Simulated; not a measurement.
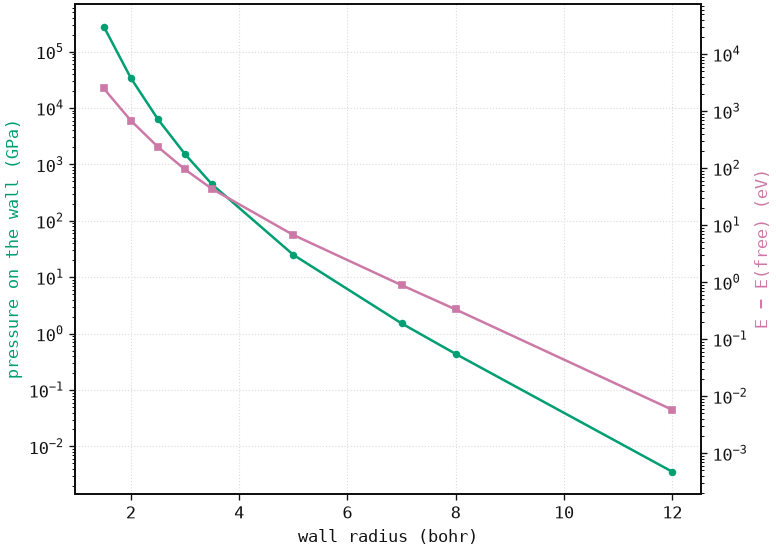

Atomic einsteinium (Es) in the configuration [Rn] 5f11 7s2. It is put inside a hard spherical wall of varying radius. Method: scalar-relativistic Kohn-Sham, PBEsol, spin-unpolarised, spherical densities, finite nucleus; computed with the in-house radial solver. The plot shows the pressure on the wall (left axis) and the energy above the free species (right axis).

How do pressure and energy grow as the wall closes in?

Answer. The pressure grows from 0.0036 GPa at 12 bohr through 440 GPa at 3.5 bohr to 280000 GPa at 1.5 bohr, and the energy above the free species from 0.00574 eV through 43.1 eV to 2492 eV. The pressure is −dE/dV with V = 4πR³/3.

Time and hardware: 10 timed runs behind this took 0.15 to 0.19 s of wall time each (median 0.17 s), on one thread (processor not recorded).
